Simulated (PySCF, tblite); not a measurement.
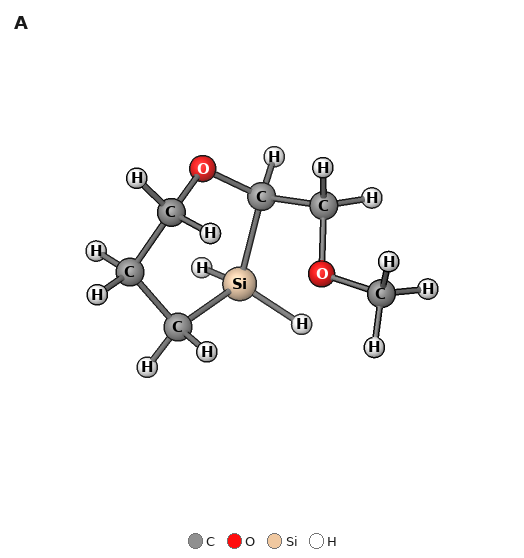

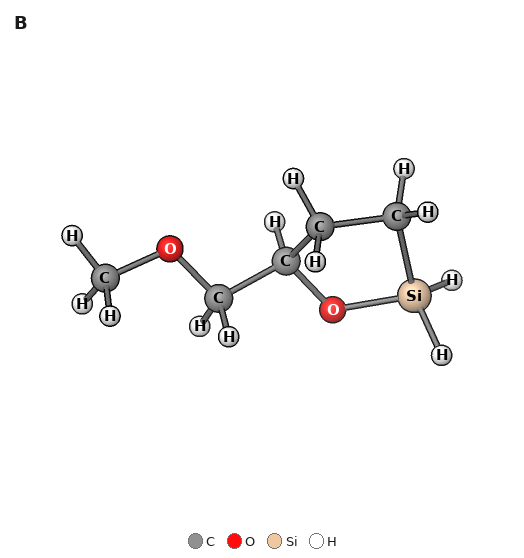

Two related species, optimised with GFN2-xTB; properties computed with PySCF 2.14.0. Both: charge 0, singlet.

What are A and B?

A is C6H14O2Si (COC[C@@H]1OCCC[SiH2]1), B is C5H12O2Si (COC[C@H]1CC[SiH2]O1).

Compare them. With PBE0/pcSseg-1: dipole moment (D), HOMO–LUMO gap (eV), HOMO energy (Kohn–Sham orbital) (eV), shielding of Si (ppm), Hirshfeld charge of Si (e), IAO charge of Si (e). With GFN2-xTB: mean Si–C length (Å), mean Si–H length (Å).

```csv
quantity,A,B
dipole moment (D),2.30,0.98
HOMO–LUMO gap (eV),7.92,8.13
HOMO energy (Kohn–Sham orbital) (eV),−6.66,−7.43
shielding of Si (ppm),413.6,350.4
Hirshfeld charge of Si (e),0.31,0.40
IAO charge of Si (e),0.73,1.00
mean Si–C length (Å),1.908,1.906
mean Si–H length (Å),1.467,1.459
```

Each is one conformer, and GFN2-xTB frequency runs at these geometries show minima.

The geometry is semi-empirical. Around Si such bond lengths and angles can be off by a tenth of an ångström or more and by several degrees, and values that hang on the shape move with them.

Wall time of the runs with 20 to 23 atoms in the input: PBE0/pcSseg-1 NMR shielding in PySCF (2 runs), 62 to 93 s each. They ran on one thread of Arm Neoverse N1. Each time covers all that its run computed. The hosts were shared with other jobs.
